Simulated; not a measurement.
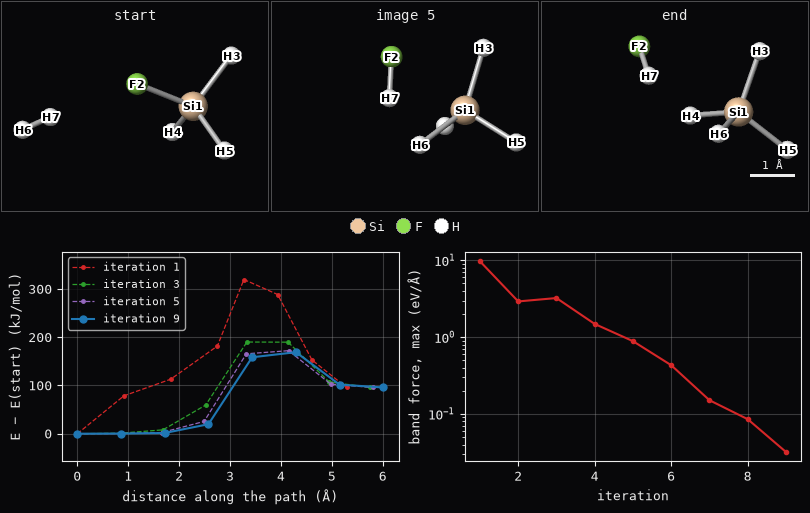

A search for the minimum-energy path of SiH5F, made up of SiH3F and H2 by the nudged elastic band. Images are numbered from 0 (start) to 7 (end). The plot follows the band through its iterations. Style: ball-and-stick. Shown at a tilt.

These are results of an electronic-structure code, RKS CAM-B3LYP/def2-SVP, not measurements. Run with 6 movable images; no climbing image; force threshold 0.05 eV/Å; iteration limit 60; starting path through a guess of the saddle point.

Judge this run.

The run is converged, with reservations. The band converged in 9 iterations. The largest component of the band force went from 9.7 to 0.032 eV/Å. No image climbed, so unless symmetry puts the highest image on the saddle point, the true maximum along this path can be higher. The first iteration put the highest image at 319.8 kJ/mol. The highest point, image 5, lies 169.1 kJ/mol above the start and 73.2 kJ/mol above the end; the end is at +95.9 kJ/mol relative to the start.

Limits of the set-up: the start holds two separate molecules, 2.4 Å apart at their closest, whose relative position is a soft coordinate and is computed without a dispersion correction.

Cost: 60 s on 1 thread of Arm Neoverse V2 (shared host), peak memory 0.11 GiB.
